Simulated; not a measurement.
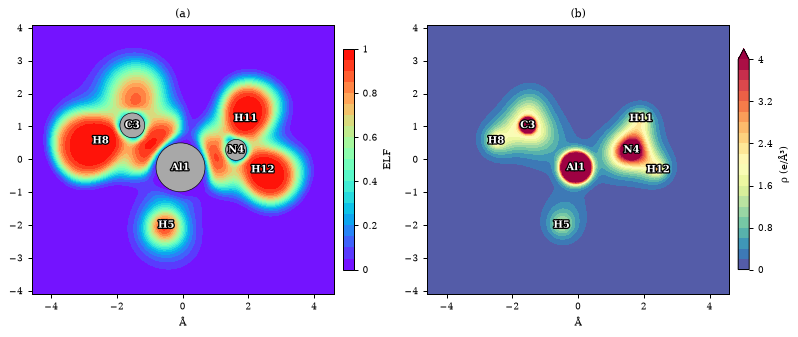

*CH$_{8}$AlNO. (a) ELF; (b) total electron density on the plane of atoms Al1, N4 and H12. Grey discs cover the atomic cores in the ELF map.*

A transition-state structure; geometry: PBE0-D4/def2-TZVP.

These are results of RKS PBE0-D4/def2-TZVPP, not measurements.

```xyz
12

Al   -0.1191    0.2491   -0.0956
O     1.5656    1.0859   -0.1093
C    -0.1683   -1.4543    0.8492
N    -1.0047    0.4908   -1.6114
H     0.8266    1.5997    0.6755
H    -0.2101    1.6307    1.0246
H     2.3314    0.6579    0.2839
H     0.2907   -1.3905    1.8404
H     0.3618   -2.2341    0.2921
H    -1.1936   -1.8082    0.9933
H    -1.6998   -0.1472   -1.9619
H    -0.9804    1.3200   -2.1810
```

What do the fields say about this system?

Answer.
- The plane passes through Al, C, N and H nuclei.
- Al–N (1.77 Å): the density is about 0.87 e/Å³ at the midpoint; the ELF peaks at about 0.90 in the valence shell of N, 0.6 Å from its nucleus, and is about 0.60 at the midpoint.
- C–Al (1.95 Å): ρ is about 0.73 e/Å³ halfway; the ELF peaks at about 0.95 between the atoms: a shared but strongly polarised pair.
- N–H (1.01 Å): ρ is about 2.9 e/Å³ halfway; the ELF climbs to about 1 towards the hydrogen, as it does in any bond to H: a covalent bond by its length.
- C–H (1.09 Å): ρ at the midpoint is about 1.9 e/Å³; the ELF climbs to about 1 towards the hydrogen; a covalent bond by its length.

Run time: a run of the PBE0-D4/def2-TZVPP calculation behind this (12 atoms in its input) took 2.3 s (wall time) on 4 threads of Arm Neoverse V2. Command: `dft run in.yaml --threads 4 --pin off --events-out ev --progress --plain --max-ram 9574MiB`. The host was shared, and the program was a development build.
